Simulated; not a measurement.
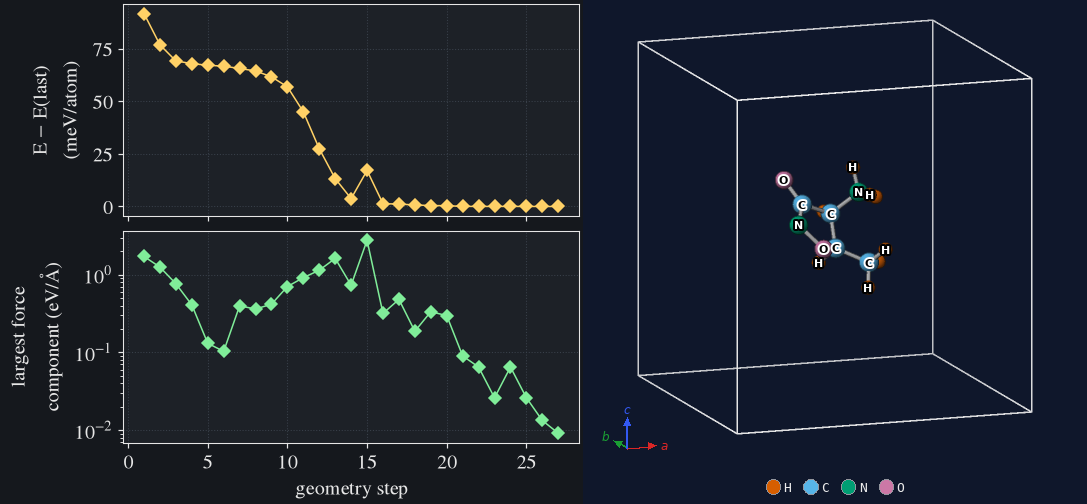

Beside the plot: the structure at the start.

History of a geometry optimisation. The run: H4C2NO (16 atoms in the cell), by DFT PBE+D3(BJ), scalar-relativistic, plane waves, PAW; cutoff 420 eV, 1×1×1 k-mesh, Gaussian smearing of 0.01 eV. Only the atoms move.

The optimisation met its thresholds at geometry 27, counting the start as the first. The energy fell by about 92 meV/atom from the first step to the last. Steps 15, 23 and 25 went uphill and were rejected by the line search. The largest force component goes from about 1.7 eV/Å at the start to 9 × 10⁻³ eV/Å at the end, with a peak of 2.8 eV/Å at step 15.

Run time: the PBE+D3(BJ) relaxation behind this (16 atoms in its input) took 53 s of wall time on 8 threads of Arm Neoverse V1. The host was shared, and the program was a development build.
